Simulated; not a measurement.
## Run report: HfSiH₄BrCl₃O, molecular dynamics (part 1 of 4)

- system: HfSiH₄BrCl₃O
- method: RKS PBE/def2-SVP

It belongs to a series of runs on one base structure; here: dynamics from the highest image of the converged band. Figures and captions count atoms from 1; the log counts them from 0 in places.

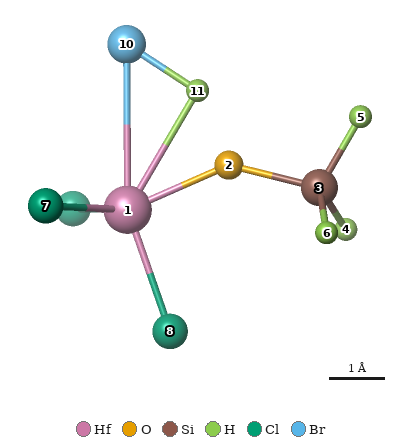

*The input geometry (ball-and-stick view, seen at a tilt; atoms are numbered from 1 in the order of the input). Sticks mark near contacts.*

## Input file
```yaml
crystal:
  periodic: [false, false, false]
  atoms:
    - { symbol: Hf, position_ang: [0.066023, -0.34861, 0.049897] }
    - { symbol: O, position_ang: [-0.323254, -0.699207, 2.010813] }
    - { symbol: Si, position_ang: [-1.349555, -0.227494, 3.301428] }
    - { symbol: H, position_ang: [-2.762779, -0.588782, 2.956385] }
    - { symbol: H, position_ang: [-0.89152, -0.983623, 4.513437] }
    - { symbol: H, position_ang: [-1.213206, 1.249406, 3.517076] }
    - { symbol: Cl, position_ang: [1.965705, 0.919599, -0.515658] }
    - { symbol: Cl, position_ang: [-1.637301, 1.260474, -0.175524] }
    - { symbol: Cl, position_ang: [-0.592157, -1.952965, -1.541043] }
    - { symbol: Br, position_ang: [1.885287, -2.423643, 1.265687] }
    - { symbol: H, position_ang: [0.764958, -1.697556, 2.061402] }
basis:
  gaussian: { orbitals: def2-SVP }
hamiltonian:
  xc: pbe
md:
  timestep: 0.5
  n_steps: 200
  ensemble: nve
  temperature: 100.0
  initial_velocities: maxwell_boltzmann
  seed: 11666
```

Run on 4 threads of AMD EPYC (Zen 5), 32 GiB of memory available, shared host.

Command:
```bash
dft run input.yaml --threads 4 --pin off --max-ram 5120MiB --backend cpu --events-out ev --progress --plain --runs-dir out
```

## Output
```
Engine: dft, x86_64-unknown-linux-gnu
Functional definition: PBE
  parameter kappa = 0.804
  parameter beta = 0.06672455060314922
  exchange = pbe_x(kappa = kappa, mu = beta*pi^2/3)
  correlation = pbe_c(beta = beta)
1815 factors; their error is unknown
mean field evaluation 1: about -118858.1587 eV, gradient 5.8e1 eV
mean field evaluation 2: about -118779.2628 eV, gradient 1.9e2 eV
mean field evaluation 4: about -118864.0548 eV, gradient 1.1e1 eV
mean field evaluation 8: about -118864.3907 eV, gradient 1.5e-1 eV
mean field evaluation 16: about -118864.2168 eV, gradient 2.2e-3 eV
mean field -118864.21680107 eV, -4368.1793983792 hartree, gradient 1.7e-5 eV, S^2 0.000000; 0 other end points of the search recorded, 0 dependent functions left out
the calculation of the forces begins
reference -118864.21687841 eV, -4368.1794012218 hartree; 62, 62 occupied and 108, 108 virtual orbitals, 1815 factors
md step     0: t =     0.00 fs  T =   100.0 K  F+E_penalty+E_count = -118864.21680107 eV  E_kin = 0.116334 eV  conserved = -118864.10046707 eV  (31 SCF iters)
these checks for a lower state are left out or cut short: starts, cluster_reference, orbital_swaps, neighbouring_geometries, increment
1815 factors; their error is unknown
mean field -118864.21612055 eV, -4368.1793733708 hartree, gradient 6.7e-6 eV, S^2 0.000000; 0 other end points of the search recorded, 0 dependent functions left out
the calculation of the forces begins
reference -118864.21619790 eV, -4368.1793762132 hartree; 62, 62 occupied and 108, 108 virtual orbitals, 1815 factors
md step     1: t =     0.50 fs  T =    99.4 K  F+E_penalty+E_count = -118864.21612055 eV  E_kin = 0.115660 eV  conserved = -118864.10046053 eV  (32 SCF iters)
[... from here on the SCF iterations and repeated set-up lines of each step are left out, up to the last step ...]
md step     2: t =     1.00 fs  T =    97.7 K  F+E_penalty+E_count = -118864.21405861 eV  E_kin = 0.113615 eV  conserved = -118864.10044408 eV  (33 SCF iters)
md step     3: t =     1.50 fs  T =    95.0 K  F+E_penalty+E_count = -118864.21088077 eV  E_kin = 0.110461 eV  conserved = -118864.10041951 eV  (33 SCF iters)
md step     4: t =     2.00 fs  T =    91.6 K  F+E_penalty+E_count = -118864.20697540 eV  E_kin = 0.106584 eV  conserved = -118864.10039187 eV  (32 SCF iters)
md step     5: t =     2.50 fs  T =    88.0 K  F+E_penalty+E_count = -118864.20278876 eV  E_kin = 0.102425 eV  conserved = -118864.10036385 eV  (33 SCF iters)
md step     6: t =     3.00 fs  T =    84.6 K  F+E_penalty+E_count = -118864.19876658 eV  E_kin = 0.098427 eV  conserved = -118864.10033963 eV  (33 SCF iters)
md step     7: t =     3.50 fs  T =    81.6 K  F+E_penalty+E_count = -118864.19529428 eV  E_kin = 0.094972 eV  conserved = -118864.10032208 eV  (33 SCF iters)
md step     8: t =     4.00 fs  T =    79.4 K  F+E_penalty+E_count = -118864.19265230 eV  E_kin = 0.092339 eV  conserved = -118864.10031333 eV  (32 SCF iters)
md step     9: t =     4.50 fs  T =    77.9 K  F+E_penalty+E_count = -118864.19098546 eV  E_kin = 0.090672 eV  conserved = -118864.10031335 eV  (32 SCF iters)
md step    10: t =     5.00 fs  T =    77.3 K  F+E_penalty+E_count = -118864.19029410 eV  E_kin = 0.089972 eV  conserved = -118864.10032201 eV  (32 SCF iters)
md step    11: t =     5.50 fs  T =    77.5 K  F+E_penalty+E_count = -118864.19044065 eV  E_kin = 0.090103 eV  conserved = -118864.10033770 eV  (33 SCF iters)
md step    12: t =     6.00 fs  T =    78.1 K  F+E_penalty+E_count = -118864.19117558 eV  E_kin = 0.090818 eV  conserved = -118864.10035778 eV  (32 SCF iters)
md step    13: t =     6.50 fs  T =    78.9 K  F+E_penalty+E_count = -118864.19217773 eV  E_kin = 0.091799 eV  conserved = -118864.10037872 eV  (33 SCF iters)
md step    14: t =     7.00 fs  T =    79.7 K  F+E_penalty+E_count = -118864.19310691 eV  E_kin = 0.092709 eV  conserved = -118864.10039822 eV  (33 SCF iters)
md step    15: t =     7.50 fs  T =    80.2 K  F+E_penalty+E_count = -118864.19365462 eV  E_kin = 0.093243 eV  conserved = -118864.10041146 eV  (33 SCF iters)
md step    16: t =     8.00 fs  T =    80.1 K  F+E_penalty+E_count = -118864.19360190 eV  E_kin = 0.093184 eV  conserved = -118864.10041768 eV  (33 SCF iters)
md step    17: t =     8.50 fs  T =    79.5 K  F+E_penalty+E_count = -118864.19285341 eV  E_kin = 0.092439 eV  conserved = -118864.10041474 eV  (33 SCF iters)
md step    18: t =     9.00 fs  T =    78.3 K  F+E_penalty+E_count = -118864.19146136 eV  E_kin = 0.091058 eV  conserved = -118864.10040354 eV  (33 SCF iters)
md step    19: t =     9.50 fs  T =    76.7 K  F+E_penalty+E_count = -118864.18961638 eV  E_kin = 0.089231 eV  conserved = -118864.10038498 eV  (32 SCF iters)
md step    20: t =    10.00 fs  T =    75.0 K  F+E_penalty+E_count = -118864.18761686 eV  E_kin = 0.087253 eV  conserved = -118864.10036342 eV  (32 SCF iters)
md step    21: t =    10.50 fs  T =    73.5 K  F+E_penalty+E_count = -118864.18580772 eV  E_kin = 0.085464 eV  conserved = -118864.10034341 eV  (33 SCF iters)
md step    22: t =    11.00 fs  T =    72.4 K  F+E_penalty+E_count = -118864.18450883 eV  E_kin = 0.084179 eV  conserved = -118864.10032949 eV  (33 SCF iters)
md step    23: t =    11.50 fs  T =    71.9 K  F+E_penalty+E_count = -118864.18394417 eV  E_kin = 0.083619 eV  conserved = -118864.10032477 eV  (33 SCF iters)
md step    24: t =    12.00 fs  T =    72.1 K  F+E_penalty+E_count = -118864.18419126 eV  E_kin = 0.083860 eV  conserved = -118864.10033097 eV  (33 SCF iters)
md step    25: t =    12.50 fs  T =    72.9 K  F+E_penalty+E_count = -118864.18516053 eV  E_kin = 0.084814 eV  conserved = -118864.10034640 eV  (33 SCF iters)
md step    26: t =    13.00 fs  T =    74.1 K  F+E_penalty+E_count = -118864.18661593 eV  E_kin = 0.086248 eV  conserved = -118864.10036779 eV  (32 SCF iters)
md step    27: t =    13.50 fs  T =    75.5 K  F+E_penalty+E_count = -118864.18822673 eV  E_kin = 0.087836 eV  conserved = -118864.10039042 eV  (33 SCF iters)
md step    28: t =    14.00 fs  T =    76.7 K  F+E_penalty+E_count = -118864.18963965 eV  E_kin = 0.089231 eV  conserved = -118864.10040891 eV  (32 SCF iters)
md step    29: t =    14.50 fs  T =    77.5 K  F+E_penalty+E_count = -118864.19055588 eV  E_kin = 0.090135 eV  conserved = -118864.10042067 eV  (32 SCF iters)
md step    30: t =    15.00 fs  T =    77.7 K  F+E_penalty+E_count = -118864.19078705 eV  E_kin = 0.090364 eV  conserved = -118864.10042314 eV  (32 SCF iters)
md step    31: t =    15.50 fs  T =    77.3 K  F+E_penalty+E_count = -118864.19028983 eV  E_kin = 0.089874 eV  conserved = -118864.10041624 eV  (33 SCF iters)
md step    32: t =    16.00 fs  T =    76.3 K  F+E_penalty+E_count = -118864.18916749 eV  E_kin = 0.088765 eV  conserved = -118864.10040247 eV  (33 SCF iters)
md step    33: t =    16.50 fs  T =    75.0 K  F+E_penalty+E_count = -118864.18764031 eV  E_kin = 0.087257 eV  conserved = -118864.10038355 eV  (32 SCF iters)
md step    34: t =    17.00 fs  T =    73.6 K  F+E_penalty+E_count = -118864.18600344 eV  E_kin = 0.085639 eV  conserved = -118864.10036431 eV  (33 SCF iters)
md step    35: t =    17.50 fs  T =    72.4 K  F+E_penalty+E_count = -118864.18456626 eV  E_kin = 0.084219 eV  conserved = -118864.10034692 eV  (33 SCF iters)
md step    36: t =    18.00 fs  T =    71.6 K  F+E_penalty+E_count = -118864.18360268 eV  E_kin = 0.083268 eV  conserved = -118864.10033479 eV  (32 SCF iters)
md step    37: t =    18.50 fs  T =    71.3 K  F+E_penalty+E_count = -118864.18330415 eV  E_kin = 0.082975 eV  conserved = -118864.10032961 eV  (33 SCF iters)
md step    38: t =    19.00 fs  T =    71.7 K  F+E_penalty+E_count = -118864.18375123 eV  E_kin = 0.083419 eV  conserved = -118864.10033232 eV  (33 SCF iters)
md step    39: t =    19.50 fs  T =    72.7 K  F+E_penalty+E_count = -118864.18490097 eV  E_kin = 0.084558 eV  conserved = -118864.10034279 eV  (32 SCF iters)
md step    40: t =    20.00 fs  T =    74.1 K  F+E_penalty+E_count = -118864.18659061 eV  E_kin = 0.086231 eV  conserved = -118864.10035916 eV  (33 SCF iters)
md step    41: t =    20.50 fs  T =    75.8 K  F+E_penalty+E_count = -118864.18855927 eV  E_kin = 0.088180 eV  conserved = -118864.10037976 eV  (33 SCF iters)
md step    42: t =    21.00 fs  T =    77.4 K  F+E_penalty+E_count = -118864.19047937 eV  E_kin = 0.090077 eV  conserved = -118864.10040191 eV  (33 SCF iters)
md step    43: t =    21.50 fs  T =    78.7 K  F+E_penalty+E_count = -118864.19199944 eV  E_kin = 0.091577 eV  conserved = -118864.10042261 eV  (33 SCF iters)
md step    44: t =    22.00 fs  T =    79.4 K  F+E_penalty+E_count = -118864.19279213 eV  E_kin = 0.092354 eV  conserved = -118864.10043811 eV  (33 SCF iters)
md step    45: t =    22.50 fs  T =    79.2 K  F+E_penalty+E_count = -118864.19260627 eV  E_kin = 0.092160 eV  conserved = -118864.10044614 eV  (33 SCF iters)
md step    46: t =    23.00 fs  T =    78.1 K  F+E_penalty+E_count = -118864.19131159 eV  E_kin = 0.090867 eV  conserved = -118864.10044499 eV  (33 SCF iters)
md step    47: t =    23.50 fs  T =    76.1 K  F+E_penalty+E_count = -118864.18893274 eV  E_kin = 0.088500 eV  conserved = -118864.10043307 eV  (33 SCF iters)
md step    48: t =    24.00 fs  T =    73.3 K  F+E_penalty+E_count = -118864.18566724 eV  E_kin = 0.085256 eV  conserved = -118864.10041147 eV  (33 SCF iters)
md step    49: t =    24.50 fs  T =    70.0 K  F+E_penalty+E_count = -118864.18187309 eV  E_kin = 0.081492 eV  conserved = -118864.10038132 eV  (33 SCF iters)
md step    50: t =    25.00 fs  T =    66.8 K  F+E_penalty+E_count = -118864.17803364 eV  E_kin = 0.077686 eV  conserved = -118864.10034767 eV  (33 SCF iters)
md step    51: t =    25.50 fs  T =    63.9 K  F+E_penalty+E_count = -118864.17468741 eV  E_kin = 0.074372 eV  conserved = -118864.10031549 eV  (32 SCF iters)
md step    52: t =    26.00 fs  T =    61.9 K  F+E_penalty+E_count = -118864.17234386 eV  E_kin = 0.072053 eV  conserved = -118864.10029055 eV  (33 SCF iters)
md step    53: t =    26.50 fs  T =    61.1 K  F+E_penalty+E_count = -118864.17139320 eV  E_kin = 0.071115 eV  conserved = -118864.10027800 eV  (33 SCF iters)
md step    54: t =    27.00 fs  T =    61.7 K  F+E_penalty+E_count = -118864.17203046 eV  E_kin = 0.071750 eV  conserved = -118864.10028071 eV  (32 SCF iters)
md step    55: t =    27.50 fs  T =    63.5 K  F+E_penalty+E_count = -118864.17421249 eV  E_kin = 0.073914 eV  conserved = -118864.10029863 eV  (32 SCF iters)
md step    56: t =    28.00 fs  T =    66.5 K  F+E_penalty+E_count = -118864.17765809 eV  E_kin = 0.077329 eV  conserved = -118864.10032879 eV  (33 SCF iters)
md step    57: t =    28.50 fs  T =    70.1 K  F+E_penalty+E_count = -118864.18189221 eV  E_kin = 0.081527 eV  conserved = -118864.10036567 eV  (33 SCF iters)
md step    58: t =    29.00 fs  T =    73.9 K  F+E_penalty+E_count = -118864.18632708 eV  E_kin = 0.085923 eV  conserved = -118864.10040438 eV  (33 SCF iters)
md step    59: t =    29.50 fs  T =    77.3 K  F+E_penalty+E_count = -118864.19035563 eV  E_kin = 0.089918 eV  conserved = -118864.10043800 eV  (30 SCF iters)
md step    60: t =    30.00 fs  T =    79.9 K  F+E_penalty+E_count = -118864.19345119 eV  E_kin = 0.092989 eV  conserved = -118864.10046214 eV  (33 SCF iters)
md step    61: t =    30.50 fs  T =    81.5 K  F+E_penalty+E_count = -118864.19524370 eV  E_kin = 0.094771 eV  conserved = -118864.10047273 eV  (33 SCF iters)
md step    62: t =    31.00 fs  T =    81.8 K  F+E_penalty+E_count = -118864.19557323 eV  E_kin = 0.095104 eV  conserved = -118864.10046906 eV  (32 SCF iters)
md step    63: t =    31.50 fs  T =    80.8 K  F+E_penalty+E_count = -118864.19450695 eV  E_kin = 0.094054 eV  conserved = -118864.10045262 eV  (33 SCF iters)
md step    64: t =    32.00 fs  T =    79.0 K  F+E_penalty+E_count = -118864.19232339 eV  E_kin = 0.091898 eV  conserved = -118864.10042551 eV  (32 SCF iters)
md step    65: t =    32.50 fs  T =    76.6 K  F+E_penalty+E_count = -118864.18947040 eV  E_kin = 0.089079 eV  conserved = -118864.10039127 eV  (33 SCF iters)
md step    66: t =    33.00 fs  T =    74.0 K  F+E_penalty+E_count = -118864.18649988 eV  E_kin = 0.086144 eV  conserved = -118864.10035555 eV  (33 SCF iters)
md step    67: t =    33.50 fs  T =    71.9 K  F+E_penalty+E_count = -118864.18398427 eV  E_kin = 0.083660 eV  conserved = -118864.10032389 eV  (33 SCF iters)
md step    68: t =    34.00 fs  T =    70.6 K  F+E_penalty+E_count = -118864.18242923 eV  E_kin = 0.082128 eV  conserved = -118864.10030139 eV  (33 SCF iters)
md step    69: t =    34.50 fs  T =    70.4 K  F+E_penalty+E_count = -118864.18219222 eV  E_kin = 0.081900 eV  conserved = -118864.10029212 eV  (33 SCF iters)
md step    70: t =    35.00 fs  T =    71.5 K  F+E_penalty+E_count = -118864.18341980 eV  E_kin = 0.083122 eV  conserved = -118864.10029806 eV  (32 SCF iters)
md step    71: t =    35.50 fs  T =    73.7 K  F+E_penalty+E_count = -118864.18601678 eV  E_kin = 0.085698 eV  conserved = -118864.10031875 eV  (33 SCF iters)
md step    72: t =    36.00 fs  T =    76.8 K  F+E_penalty+E_count = -118864.18965408 eV  E_kin = 0.089303 eV  conserved = -118864.10035120 eV  (33 SCF iters)
md step    73: t =    36.50 fs  T =    80.3 K  F+E_penalty+E_count = -118864.19381667 eV  E_kin = 0.093426 eV  conserved = -118864.10039047 eV  (33 SCF iters)
md step    74: t =    37.00 fs  T =    83.8 K  F+E_penalty+E_count = -118864.19788345 eV  E_kin = 0.097454 eV  conserved = -118864.10042993 eV  (33 SCF iters)
md step    75: t =    37.50 fs  T =    86.6 K  F+E_penalty+E_count = -118864.20122740 eV  E_kin = 0.100765 eV  conserved = -118864.10046275 eV  (33 SCF iters)
md step    76: t =    38.00 fs  T =    88.4 K  F+E_penalty+E_count = -118864.20331831 eV  E_kin = 0.102834 eV  conserved = -118864.10048394 eV  (33 SCF iters)
md step    77: t =    38.50 fs  T =    88.8 K  F+E_penalty+E_count = -118864.20380905 eV  E_kin = 0.103319 eV  conserved = -118864.10049050 eV  (32 SCF iters)
md step    78: t =    39.00 fs  T =    87.8 K  F+E_penalty+E_count = -118864.20259258 eV  E_kin = 0.102111 eV  conserved = -118864.10048125 eV  (31 SCF iters)
md step    79: t =    39.50 fs  T =    85.4 K  F+E_penalty+E_count = -118864.19982056 eV  E_kin = 0.099364 eV  conserved = -118864.10045635 eV  (32 SCF iters)
md step    80: t =    40.00 fs  T =    82.1 K  F+E_penalty+E_count = -118864.19588382 eV  E_kin = 0.095463 eV  conserved = -118864.10042037 eV  (33 SCF iters)
md step    81: t =    40.50 fs  T =    78.2 K  F+E_penalty+E_count = -118864.19134758 eV  E_kin = 0.090968 eV  conserved = -118864.10037913 eV  (33 SCF iters)
md step    82: t =    41.00 fs  T =    74.4 K  F+E_penalty+E_count = -118864.18686003 eV  E_kin = 0.086521 eV  conserved = -118864.10033944 eV  (33 SCF iters)
md step    83: t =    41.50 fs  T =    71.1 K  F+E_penalty+E_count = -118864.18304547 eV  E_kin = 0.082738 eV  conserved = -118864.10030783 eV  (33 SCF iters)
md step    84: t =    42.00 fs  T =    68.9 K  F+E_penalty+E_count = -118864.18040216 eV  E_kin = 0.080113 eV  conserved = -118864.10028922 eV  (33 SCF iters)
md step    85: t =    42.50 fs  T =    67.9 K  F+E_penalty+E_count = -118864.17922407 eV  E_kin = 0.078938 eV  conserved = -118864.10028596 eV  (33 SCF iters)
md step    86: t =    43.00 fs  T =    68.1 K  F+E_penalty+E_count = -118864.17956201 eV  E_kin = 0.079264 eV  conserved = -118864.10029795 eV  (33 SCF iters)
md step    87: t =    43.50 fs  T =    69.5 K  F+E_penalty+E_count = -118864.18122810 eV  E_kin = 0.080906 eV  conserved = -118864.10032206 eV  (33 SCF iters)
md step    88: t =    44.00 fs  T =    71.8 K  F+E_penalty+E_count = -118864.18384200 eV  E_kin = 0.083489 eV  conserved = -118864.10035290 eV  (33 SCF iters)
md step    89: t =    44.50 fs  T =    74.4 K  F+E_penalty+E_count = -118864.18690786 eV  E_kin = 0.086522 eV  conserved = -118864.10038624 eV  (33 SCF iters)
md step    90: t =    45.00 fs  T =    76.9 K  F+E_penalty+E_count = -118864.18989673 eV  E_kin = 0.089480 eV  conserved = -118864.10041637 eV  (33 SCF iters)
md step    91: t =    45.50 fs  T =    79.0 K  F+E_penalty+E_count = -118864.19233022 eV  E_kin = 0.091891 eV  conserved = -118864.10043934 eV  (33 SCF iters)
md step    92: t =    46.00 fs  T =    80.3 K  F+E_penalty+E_count = -118864.19384424 eV  E_kin = 0.093392 eV  conserved = -118864.10045258 eV  (33 SCF iters)
md step    93: t =    46.50 fs  T =    80.6 K  F+E_penalty+E_count = -118864.19423135 eV  E_kin = 0.093776 eV  conserved = -118864.10045556 eV  (33 SCF iters)
md step    94: t =    47.00 fs  T =    80.0 K  F+E_penalty+E_count = -118864.19345724 eV  E_kin = 0.093010 eV  conserved = -118864.10044727 eV  (33 SCF iters)
md step    95: t =    47.50 fs  T =    78.4 K  F+E_penalty+E_count = -118864.19166237 eV  E_kin = 0.091232 eV  conserved = -118864.10042990 eV  (33 SCF iters)
md step    96: t =    48.00 fs  T =    76.3 K  F+E_penalty+E_count = -118864.18913833 eV  E_kin = 0.088733 eV  conserved = -118864.10040484 eV  (33 SCF iters)
md step    97: t =    48.50 fs  T =    73.9 K  F+E_penalty+E_count = -118864.18629508 eV  E_kin = 0.085920 eV  conserved = -118864.10037547 eV  (31 SCF iters)
md step    98: t =    49.00 fs  T =    71.6 K  F+E_penalty+E_count = -118864.18360906 eV  E_kin = 0.083263 eV  conserved = -118864.10034576 eV  (33 SCF iters)
md step    99: t =    49.50 fs  T =    69.8 K  F+E_penalty+E_count = -118864.18155919 eV  E_kin = 0.081239 eV  conserved = -118864.10032032 eV  (33 SCF iters)
md step   100: t =    50.00 fs  T =    69.0 K  F+E_penalty+E_count = -118864.18055286 eV  E_kin = 0.080249 eV  conserved = -118864.10030389 eV  (33 SCF iters)
md step   101: t =    50.50 fs  T =    69.2 K  F+E_penalty+E_count = -118864.18085163 eV  E_kin = 0.080551 eV  conserved = -118864.10030035 eV  (32 SCF iters)
md step   102: t =    51.00 fs  T =    70.7 K  F+E_penalty+E_count = -118864.18251062 eV  E_kin = 0.082199 eV  conserved = -118864.10031179 eV  (33 SCF iters)
md step   103: t =    51.50 fs  T =    73.1 K  F+E_penalty+E_count = -118864.18534771 eV  E_kin = 0.085010 eV  conserved = -118864.10033756 eV  (33 SCF iters)
md step   104: t =    52.00 fs  T =    76.1 K  F+E_penalty+E_count = -118864.18895539 eV  E_kin = 0.088581 eV  conserved = -118864.10037398 eV  (33 SCF iters)
md step   105: t =    52.50 fs  T =    79.4 K  F+E_penalty+E_count = -118864.19275851 eV  E_kin = 0.092344 eV  conserved = -118864.10041433 eV  (33 SCF iters)
md step   106: t =    53.00 fs  T =    82.2 K  F+E_penalty+E_count = -118864.19611316 eV  E_kin = 0.095661 eV  conserved = -118864.10045209 eV  (33 SCF iters)
```

Cost: the PBE/def2-SVP dynamics run behind this (11 atoms in its input) needed 4.6 min of wall time on 4 threads of AMD EPYC 9R45 (Zen 5). The machine was shared with other jobs. The program was a development build.
